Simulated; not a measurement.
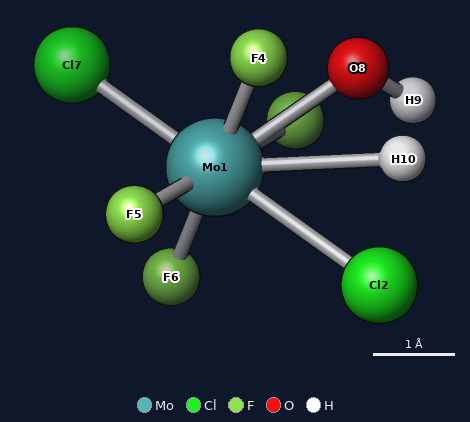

Figure 1. The structure as given in the input (ball-and-stick view, seen at a tilt; atoms are numbered from 1 in the order of the input). Sticks mark near contacts.

**MoH2Cl2OF4: geometry relaxation (part 1 of 2)**

MoH2Cl2OF4, computed with RHF/def2-SVP.

The input holds or restrains some coordinates. It belongs to a series of runs on one base structure; here: pulled along the bonds that form and break, towards end B. Figures and captions count atoms from 1; the log counts them from 0 in places.

**The program's output**
```
The last accepted step is kept in [file] (removed where the run ends without a failure and the disk answers)
Engine: dft, x86_64-unknown-linux-gnu
Functional definition: HF
  exchange = exact_x
  correlation = 0
1516 factors; integrals over basis functions are off by at most 4.9e-4 eV
mean field evaluation 1: about -39690.7369 eV, gradient 8.9e1 eV
mean field evaluation 2: about -39691.1681 eV, gradient 8.9e1 eV
mean field evaluation 4: about -39705.4185 eV, gradient 3.4e1 eV
mean field evaluation 8: about -39707.6661 eV, gradient 8.8e-1 eV
mean field evaluation 16: about -39707.7367 eV, gradient 7.6e-5 eV
mean field evaluation 32: about -39702.3341 eV, gradient 5.9e0 eV
mean field evaluation 64: about -39705.7008 eV, gradient 8.8e0 eV
mean field evaluation 96: about -39699.5915 eV, gradient 1.3e1 eV
mean field -39707.73673162 eV, -1459.2324100163 hartree, gradient 1.5e-5 eV, S^2 0.000000; 0 other end points of the search recorded, 0 dependent functions left out
the calculation of the forces begins
reference -39707.73673162 eV, -1459.2324100163 hartree; 47, 47 occupied and 100, 100 virtual orbitals, 1516 factors
relax step   1: F+E_penalty+E_count = -39707.73673162 eV  Δ(F+E_penalty+E_count) = +0.000e0 eV  max|allowed force component| = 1.867e1 eV/Å  E_restraint = 24.88080471 eV  max|allowed force component, restraints' pulls added| = 2.598e1 eV/Å  Δτ_max = 0.0000 Å  (169 SCF iters, accepted)
  distance Mo 0 - O 7 = 2.1600 Å
  distance H 9 - Cl 1 = 1.6532 Å
  distance Mo 0 - Cl 1 = 2.6600 Å
  distance H 9 - O 7 = 1.3348 Å
these checks for a lower state are left out or cut short: starts, cluster_reference, orbital_swaps, neighbouring_geometries, increment
1516 factors; integrals over basis functions are off by at most 6.6e-4 eV
mean field -39711.87921870 eV, -1459.3846436088 hartree, gradient 1.1e-5 eV, S^2 0.000000; 0 other end points of the search recorded, 0 dependent functions left out
[... from here on the field's lines of each further geometry are left out, up to the last ...]
relax step   2: F+E_penalty+E_count = -39711.87921870 eV  Δ(F+E_penalty+E_count) = -4.142e0 eV  max|allowed force component| = 9.986e0 eV/Å  E_restraint = 12.68369934 eV  max|allowed force component, restraints' pulls added| = 2.059e1 eV/Å  Δτ_max = 0.1947 Å  (65 SCF iters, accepted)
relax step   3: F+E_penalty+E_count = -39714.13099308 eV  Δ(F+E_penalty+E_count) = -2.252e0 eV  max|allowed force component| = 7.891e0 eV/Å  E_restraint = 4.73525776 eV  max|allowed force component, restraints' pulls added| = 1.164e1 eV/Å  Δτ_max = 0.1950 Å  (60 SCF iters, accepted)
relax step   4: F+E_penalty+E_count = -39716.54817620 eV  Δ(F+E_penalty+E_count) = -2.417e0 eV  max|allowed force component| = 3.782e0 eV/Å  E_restraint = 0.61499704 eV  max|allowed force component, restraints' pulls added| = 4.644e0 eV/Å  Δτ_max = 0.1973 Å  (55 SCF iters, accepted)
relax step   5: F+E_penalty+E_count = -39717.48761446 eV  Δ(F+E_penalty+E_count) = -9.394e-1 eV  max|allowed force component| = 3.910e0 eV/Å  E_restraint = 0.04841437 eV  max|allowed force component, restraints' pulls added| = 4.095e0 eV/Å  Δτ_max = 0.1949 Å  (54 SCF iters, accepted)
relax step   6: F+E_penalty+E_count = -39718.37356753 eV  Δ(F+E_penalty+E_count) = -8.860e-1 eV  max|allowed force component| = 1.653e0 eV/Å  E_restraint = 0.01162198 eV  max|allowed force component, restraints' pulls added| = 1.334e0 eV/Å  Δτ_max = 0.1946 Å  (53 SCF iters, accepted)
relax step   7: F+E_penalty+E_count = -39718.73868728 eV  Δ(F+E_penalty+E_count) = -3.651e-1 eV  max|allowed force component| = 1.622e0 eV/Å  E_restraint = 0.01411263 eV  max|allowed force component, restraints' pulls added| = 9.463e-1 eV/Å  Δτ_max = 0.1995 Å  (53 SCF iters, accepted)
relax step   8: F+E_penalty+E_count = -39719.02537689 eV  Δ(F+E_penalty+E_count) = -2.867e-1 eV  max|allowed force component| = 1.460e0 eV/Å  E_restraint = 0.02794870 eV  max|allowed force component, restraints' pulls added| = 8.252e-1 eV/Å  Δτ_max = 0.1973 Å  (54 SCF iters, accepted)
relax step   9: F+E_penalty+E_count = -39719.20606484 eV  Δ(F+E_penalty+E_count) = -1.807e-1 eV  max|allowed force component| = 1.410e0 eV/Å  E_restraint = 0.03772976 eV  max|allowed force component, restraints' pulls added| = 7.712e-1 eV/Å  Δτ_max = 0.1999 Å  (55 SCF iters, accepted)
relax step  10: F+E_penalty+E_count = -39719.33626658 eV  Δ(F+E_penalty+E_count) = -1.302e-1 eV  max|allowed force component| = 1.325e0 eV/Å  E_restraint = 0.05033858 eV  max|allowed force component, restraints' pulls added| = 5.309e-1 eV/Å  Δτ_max = 0.1949 Å  (54 SCF iters, accepted)
relax step  11: F+E_penalty+E_count = -39719.44847063 eV  Δ(F+E_penalty+E_count) = -1.122e-1 eV  max|allowed force component| = 1.307e0 eV/Å  E_restraint = 0.06058610 eV  max|allowed force component, restraints' pulls added| = 5.481e-1 eV/Å  Δτ_max = 0.1994 Å  (54 SCF iters, accepted)
relax step  12: F+E_penalty+E_count = -39719.50421797 eV  Δ(F+E_penalty+E_count) = -5.575e-2 eV  max|allowed force component| = 1.292e0 eV/Å  E_restraint = 0.06137062 eV  max|allowed force component, restraints' pulls added| = 7.334e-1 eV/Å  Δτ_max = 0.1951 Å  (55 SCF iters, accepted)
relax step  13: F+E_penalty+E_count = -39719.51628016 eV  Δ(F+E_penalty+E_count) = -1.206e-2 eV  max|allowed force component| = 1.253e0 eV/Å  E_restraint = 0.06549517 eV  max|allowed force component, restraints' pulls added| = 1.097e0 eV/Å  Δτ_max = 0.1721 Å  (50 SCF iters, accepted)
relax step  14: F+E_penalty+E_count = -39719.54096687 eV  Δ(F+E_penalty+E_count) = -2.469e-2 eV  max|allowed force component| = 1.212e0 eV/Å  E_restraint = 0.06469937 eV  max|allowed force component, restraints' pulls added| = 7.060e-1 eV/Å  Δτ_max = 0.0664 Å  (49 SCF iters, accepted)
relax step  15: F+E_penalty+E_count = -39719.56076661 eV  Δ(F+E_penalty+E_count) = -1.980e-2 eV  max|allowed force component| = 1.223e0 eV/Å  E_restraint = 0.06885989 eV  max|allowed force component, restraints' pulls added| = 1.740e-1 eV/Å  Δτ_max = 0.1236 Å  (49 SCF iters, accepted)
relax step  16: F+E_penalty+E_count = -39719.54477582 eV  Δ(F+E_penalty+E_count) = +1.599e-2 eV  max|allowed force component| = 1.550e0 eV/Å  E_restraint = 0.05180089 eV  max|allowed force component, restraints' pulls added| = 3.940e-1 eV/Å  Δτ_max = 0.0682 Å  (49 SCF iters, accepted)
the calculation of the forces begins
reference -39719.56081456 eV, -1459.6669370498 hartree; 47, 47 occupied and 100, 100 virtual orbitals, 1522 factors
relax step  17: F+E_penalty+E_count = -39719.56081456 eV  Δ(F+E_penalty+E_count) = -1.604e-2 eV  max|allowed force component| = 1.342e0 eV/Å  E_restraint = 0.06232918 eV  max|allowed force component, restraints' pulls added| = 9.461e-2 eV/Å  Δτ_max = 0.0508 Å  (49 SCF iters, accepted)
  distance Mo 0 - O 7 = 1.8307 Å
  distance H 9 - Cl 1 = 1.3188 Å
  distance Mo 0 - Cl 1 = 3.5354 Å
  distance H 9 - O 7 = 2.2158 Å
1522 factors; integrals over basis functions are off by at most 8.6e-4 eV
mean field evaluation 288: about -39719.5608 eV, gradient 7.5e-4 eV
```

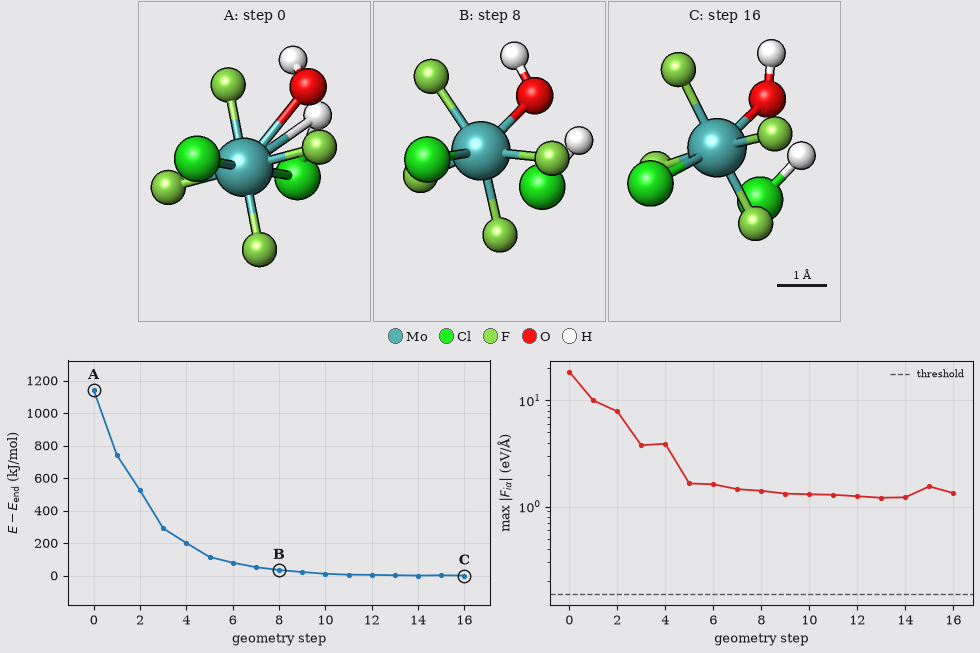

Figure 2. Frames of the restrained relaxation (ball-and-stick view, seen at a tilt) above the curves, on which the letters mark them (the first geometry is step 0 here and step 1 in the log).

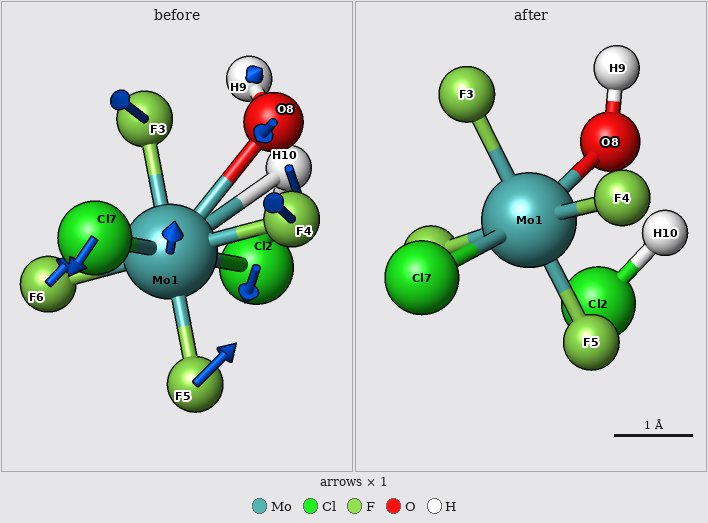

Figure 3. Before (left) and after (right) the restrained relaxation, at one scale (ball-and-stick view, seen at a tilt). The blue arrows give the displacements, at true length. After 16 geometry steps the energy has fallen by 1140.9 kJ/mol. Largest force component: 19 eV/Å at the start, 1.3 eV/Å at the end. H10 moves most after the best rigid fit: 1.38 Å. Largest moves by element: H 1.38 Å, F 1.07 Å, Cl 0.70 Å, O 0.60 Å, Mo 0.53 Å. Distances before and after: Mo1–H10 2.375 → 3.345 Å, Mo1–Cl2 2.660 → 3.535 Å, Cl2–H10 1.653 → 1.319 Å, Mo1–O8 2.160 → 1.831 Å. Bonds break: Mo1–Cl2 (2.66 → 3.54 Å). Among the angles that change: Cl7–Mo1–O8 108.4° → 165.0°, F4–Mo1–O8 46.8° → 88.6°, F6–Mo1–O8 133.2° → 98.0°. (Atoms are counted from 1 in the order of the input.)

```
mean field -39719.56081456 eV, -1459.6669370498 hartree, gradient 9.0e-6 eV, S^2 0.000000; 1 other end points of the search recorded, 0 dependent functions left out
the calculation of the forces begins
reference -39719.56081456 eV, -1459.6669370498 hartree; 47, 47 occupied and 100, 100 virtual orbitals, 1522 factors
Total energy: -39719.56081456 eV, -1459.6669370498 hartree
Atom 0 at     0.307953     0.273620    -0.304536 Å, force     0.609905     0.514981    -0.140595 eV/Å
Atom 1 at    -0.300187    -0.361836     3.119696 Å, force     0.669376     1.179400     0.591568 eV/Å
Atom 2 at     1.958340     0.008417    -1.071770 Å, force    -0.004195    -0.004772     0.025789 eV/Å
Atom 3 at     0.161408     1.919335    -1.063900 Å, force    -0.007499     0.003683    -0.016185 eV/Å
Atom 4 at    -1.302359     0.562283     0.424519 Å, force     0.006925     0.000916     0.013896 eV/Å
Atom 5 at     0.297034    -1.409207     0.313350 Å, force     0.006742    -0.009144     0.013068 eV/Å
Atom 6 at    -0.495502    -0.515114    -2.292645 Å, force    -0.010521    -0.004862    -0.016667 eV/Å
Atom 7 at     1.328216     1.023236     1.017804 Å, force    -0.493586    -0.373791    -0.729287 eV/Å
Atom 8 at     2.240201     1.293381     0.971894 Å, force     0.094611     0.035707    -0.019716 eV/Å
Atom 9 at     0.382596     0.760585     3.004388 Å, force    -0.871757    -1.342118     0.278127 eV/Å
Dipole moment:     0.486675     0.370047     0.333670 e Å
```

**Trajectory as extended XYZ (Å, eV, eV/Å), 17 frames, from step=1 to step=17**
```
10
Properties=species:S:1:pos:R:3:forces:R:3 step=1 energy=-39707.73673
Mo    0.0000    0.0000    0.0000    2.1895   3.4039   0.5508
Cl    0.0000    0.0000    2.6600    0.4617   0.3573  -1.1515
F     1.7700    0.0000    0.0000    5.2581 -14.7821  -8.0543
F     0.0000    1.7700    0.0000  -14.6401   4.5983  -8.0185
F    -1.7700    0.0000    0.0000   -1.3647  -0.0573   0.3946
F     0.0000   -1.7700    0.0000    0.0109  -1.5429   0.3722
Cl    0.0000    0.0000   -2.3100    0.0700   0.0364   0.7230
O     1.4195    1.4788    0.6811    8.3657   4.5357  18.6746
H     2.1501    1.0257    1.2113    0.4110   1.9317  -1.9286
H     1.0081    1.0502    1.8764   -0.7620   1.5190  -1.5622
10
Properties=species:S:1:pos:R:3:forces:R:3 step=2 energy=-39711.87922
Mo    0.0520    0.0581   -0.1240    2.6046   3.3071   1.4115
Cl    0.0291    0.0292    2.8239    1.5718   1.5819  -1.9825
F     1.8224   -0.1153   -0.0759    3.6379  -9.9857  -4.6219
F    -0.1063    1.8181   -0.0749   -9.5131   3.1266  -4.5530
F    -1.7614    0.0036    0.0009    0.2009  -0.2494   0.5250
F     0.0034   -1.7605    0.0006   -0.2077   0.2095   0.5327
Cl    0.0015    0.0012   -2.3193    0.1670   0.1382  -0.3744
O     1.4532    1.4952    0.6599    3.7524   1.1851   9.9130
H     2.1617    1.0392    1.1888   -0.3399   1.4316  -1.9024
H     0.9221    0.9860    2.0388   -1.8739  -0.7448   1.0520
10
Properties=species:S:1:pos:R:3:forces:R:3 step=3 energy=-39714.13099
Mo    0.1203    0.1310   -0.2119    1.4994   1.4220   2.4489
Cl    0.0514    0.0526    2.9354    1.3234   1.3636  -1.5690
F     1.8654   -0.2145   -0.1137    2.6924  -7.8914  -2.8784
F    -0.1962    1.8571   -0.1116   -7.0248   2.5783  -2.7266
F    -1.7398    0.0005    0.0078    1.6101  -0.0469   0.4062
F     0.0008   -1.7380    0.0077   -0.0607   1.6485   0.4346
Cl    0.0045    0.0040   -2.3320    0.2862   0.2559  -1.6117
O     1.4824    1.4951    0.5751    1.9579   0.5141   5.9131
H     2.1521    1.0541    1.1639   -0.7161   1.1409  -2.1645
H     0.8368    0.9127    2.1981   -1.5678  -0.9851   1.7475
10
Properties=species:S:1:pos:R:3:forces:R:3 step=4 energy=-39716.54818
Mo    0.2163    0.2184   -0.2746   -0.5517  -1.0578   1.9307
Cl    0.0479    0.0494    3.0870    0.5150   0.4902  -0.6973
F     1.9173   -0.3921   -0.1474    0.8932  -3.7824  -1.2613
F    -0.3400    1.9055   -0.1421   -3.3738   1.0255  -1.3952
F    -1.6638    0.0041    0.0220    2.2610   0.2125   0.1778
F     0.0026   -1.6668    0.0240    0.1183   2.2672   0.1948
Cl    0.0226    0.0206   -2.3947    0.4630   0.4306  -1.2072
O     1.4917    1.4702    0.4873   -0.6441   0.8982   1.9834
H     2.1150    1.0798    1.0802    0.9250  -0.2592  -0.7497
H     0.7683    0.8654    2.3770   -0.6061  -0.2247   1.0240
```

A run of the calculation behind this (10 atoms in its input) took 45 s of wall time on 4 threads of Arm Neoverse V1, with a peak memory of 0.5 GiB. The command was `dft run input.yaml --threads 4 --pin off --max-ram 5120MiB --backend cpu --events-out ev --progress --plain --runs-dir out`. The host was shared, so the time is rough. The program was a development build.
